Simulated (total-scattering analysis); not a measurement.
# Liquid Al₂O₃: partial g(r) and coordination numbers

120 atoms of liquid Al₂O₃ at 2500 K were simulated by ab initio molecular dynamics, DFT, PBE, plane waves, PAW, Langevin thermostat, no spin, fixed volume, run in the unnamed code. The density is 2.85 g/cm³, the mean pressure 2.0 GPa. All curves are averages over 3.4 ps. That is long enough for bond lengths and angles, too short for slow changes of the network. It starts from the last frame of a classical run.

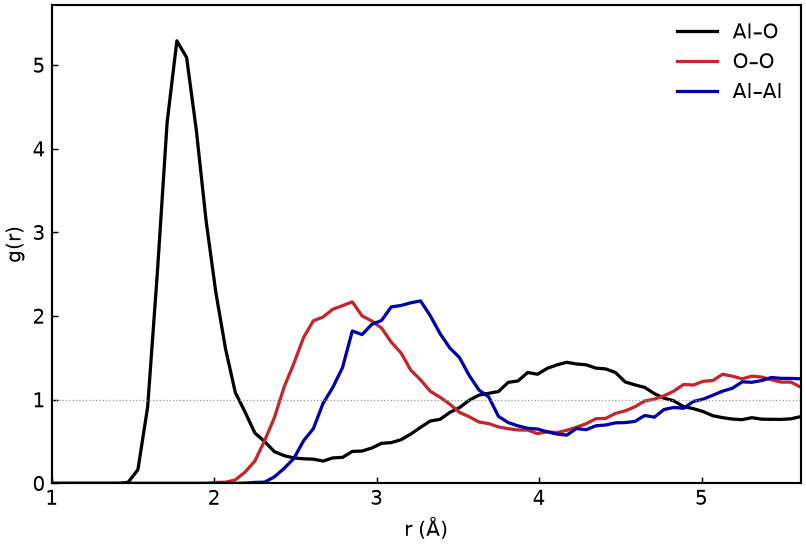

The Al–O curve has its first peak at 1.79 Å and its first minimum at 2.64 Å. Counting up to there gives 4.71 O atoms around each Al. Seen from O there are 3.14 Al: the same bonds, shared out over 1.50 times as many atoms. g(r) doesn't fall to zero there (it stays at 0.29), so the count depends somewhat on where the shell is taken to end. O–O and Al–Al pairs mostly aren't bonded: their first peaks are distances between second neighbours. Where g is still large at the end of a shell, the count depends much on where that end is set.

| pair a–b | first peak (Å) | end of the first shell (Å) | g there | b around a | a around b |
| --- | --- | --- | --- | --- | --- |
| Al–O | 1.79 | 2.64 | 0.29 | 4.71 | 3.14 |
| O–O | 2.84 | 4.06 | 0.61 | 13.23 | 13.23 |
| Al–Al | 3.19 | 4.12 | 0.61 | 9.52 | 9.52 |

Run time: 19 min on 1 × NVIDIA GB200 (shared by up to 3 runs) with 16 threads of Arm Neoverse V2, shared host (unnamed code, dynamics of 3000 steps, PBE, Al2O3, 120 atoms, k-mesh 1×1×1, cutoff 420 eV).
